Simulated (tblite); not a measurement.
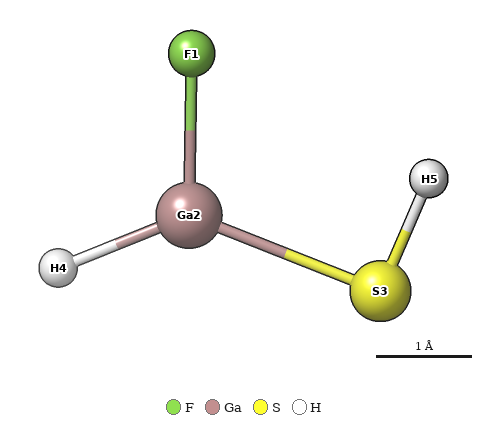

*The structure as given in the input (ball-and-stick view, seen at a tilt; atoms are numbered from 1 in the order of the input). Sticks mark near contacts.*

Bond lengths as drawn: F–Ga 1.73 Å, Ga–H 1.52 Å, Ga–S 2.17 Å and H–S 1.32 Å.

Run report: GaH₂SF, frequency calculation

The run: frequency calculation of GaH₂SF. Method and program: GFN1-xTB, R-SCC (tblite 0.8.0).

The geometry was optimised with GFN1-xTB.

## Input (xtb_job.py)
```python
import json
import numpy as np
from tblite.interface import Calculator
from tblite.interface import symbols_to_numbers
from ase.data import atomic_masses

symbols = list(map(str, np.loadtxt("input.xyz", skiprows=2, usecols=0, dtype=str, ndmin=1)))
numbers = np.array(symbols_to_numbers(symbols))
positions = np.loadtxt("input.xyz", skiprows=2, usecols=(1, 2, 3), ndmin=2) / 0.5291772

xtb = Calculator("GFN1-xTB", numbers, positions, charge=0, uhf=0)
xtb.set("verbosity", 0)
xtb.set("accuracy", 0.01)
wfn = xtb.singlepoint()
h = 0.005  # bohr
n = positions.size
H, D = np.zeros((n, n)), np.zeros((n, 3))
for a in range(n):
    g, d = [], []
    for sign in (1, -1):
        x = positions.ravel().copy()
        x[a] += sign * h
        xtb.update(x.reshape(-1, 3))
        y = xtb.singlepoint()
        g.append(y.get('gradient').ravel())
        d.append(y.get('dipole'))
    H[a], D[a] = (g[0] - g[1]) / (2 * h), (d[0] - d[1]) / (2 * h)
mass = np.repeat(atomic_masses[numbers], 3)
H = (H + H.T) / 2 / np.sqrt(np.outer(mass, mass))
# project out translations and rotations
com = positions - atomic_masses[numbers] @ positions / atomic_masses[numbers].sum()
T = [np.tile(v, len(numbers)) for v in np.eye(3)] + [np.cross(com, v).ravel() for v in np.eye(3)]
U, sv, _ = np.linalg.svd((np.array(T) * np.sqrt(mass)).T)
Q = U[:, (sv > 1e-3 * sv.max()).sum():]
w, V = np.linalg.eigh(Q.T @ H @ Q)
freq = np.sign(w) * np.sqrt(np.abs(w)) * 5140.487
inten = (((Q @ V).T / np.sqrt(mass)) @ D) ** 2
inten = inten.sum(axis=1) * 974.88
print(f"E = {wfn.get('energy'):.8f} Eh, max gradient {np.abs(wfn.get('gradient')).max():.2e} Eh/bohr")
print("mode   frequency/cm^-1   IR/(km/mol)")
for i, (v, s) in enumerate(zip(freq, inten), 1):
    print(f"{i:4d} {v:14.2f} {s:14.3f}")
zpe = freq[freq > 0].sum() / 2 / 219474.63
print(f"imaginary modes: {(freq < -10).sum()}, zero-point energy {zpe:.6f} Eh = {zpe * 27.211386:.4f} eV")
out = {k: np.asarray(wfn.get(k)).tolist() for k in ("energy", "gradient", "charges", "dipole", "orbital-energies", "orbital-occupations")}
out.update(symbols=symbols, positions=(positions * 0.529177210903).tolist(), frequencies=freq.tolist(), intensities=inten.tolist(), zpe=zpe)
json.dump(out, open("results.json", "w"))
```

## File input.xyz
```
5
start geometry
F     -1.300552     0.187673     1.049495
Ga    -0.355428    -0.520560    -0.218502
S      1.483460     0.612734    -0.464594
H     -0.989138    -1.739313    -0.866470
H      1.161647     1.459466     0.500071
```

Machine: 1 thread of Intel Xeon @ 2.70GHz, 189 GiB of memory available, shared host.

Run as:
```bash
python xtb_job.py
```

## The program's output
```
E = -11.32934422 Eh, max gradient 1.66e-05 Eh/bohr
mode   frequency/cm^-1   IR/(km/mol)
   1         146.82         27.192
   2         222.95         69.699
   3         363.58         96.939
   4         451.94         31.574
   5         496.47        195.231
   6         540.62         23.184
   7         653.80        102.060
   8        2064.24        487.708
   9        2599.85        170.525
imaginary modes: 0, zero-point energy 0.017178 Eh = 0.4674 eV
```

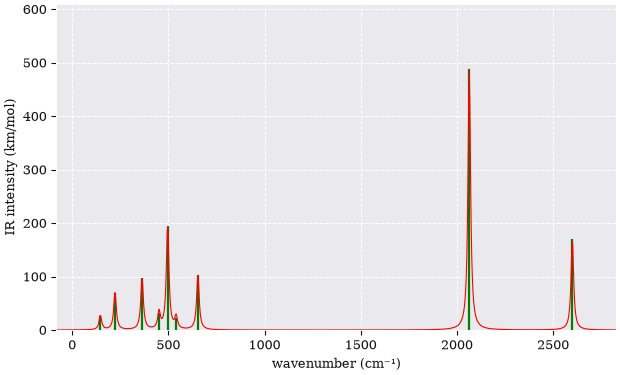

*Harmonic infrared spectrum, unscaled: sticks (degenerate modes added up, dark ones marked on the axis) with a Lorentzian envelope of 16 cm⁻¹ full width, scaled to the tallest stick.*

9 modes from 147 to 2600 cm⁻¹, none imaginary. The strongest line is at 2064 cm⁻¹ (488 km/mol). All modes, in cm⁻¹ (km/mol): 147 (27), 223 (70), 364 (97), 452 (32), 496 (195), 541 (23), 654 (102), 2064 (488), 2600 (171).

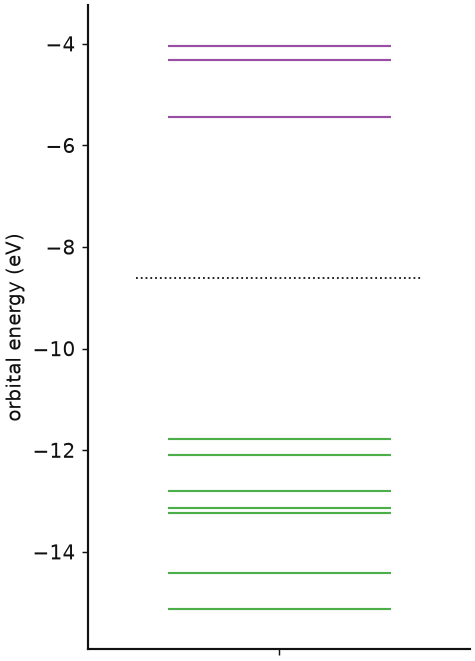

*Orbital energies near the frontier; the dotted line parts filled from empty levels, and levels within 0.02 eV of each other stand side by side.*

Highest filled −11.79 eV, lowest empty −5.44 eV, 6.35 eV apart.

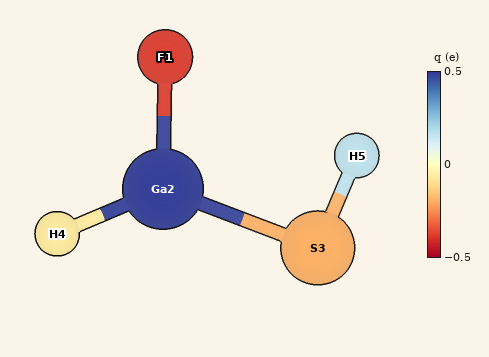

*Mulliken charges, as the colour of each atom (ball-and-stick view, seen on its broad side; atoms are numbered from 1 in the order of the input).*

By element: F −0.39, Ga +0.48, S −0.20 and H −0.07 to +0.17 e.

## Summary

| quantity | value |
| --- | --- |
| outcome | converged |
| total energy | −11.329344 hartree |
| basis functions | 26 |
| largest force | 0.001 eV/Å |
| HOMO | −11.79 eV |
| LUMO | −5.44 eV |
| zero-point energy | 0.017178 hartree |
| dipole moment | 1.62 D |
| wavenumbers, lowest and highest | 147 and 2600 cm⁻¹ |
| peak memory | 0.068 GiB |

Time and hardware: the tblite run behind this (5 atoms in its input) took 0.28 s (wall time) on one thread of Intel Xeon at 2.7 GHz. The machine was shared, so the time is rough.
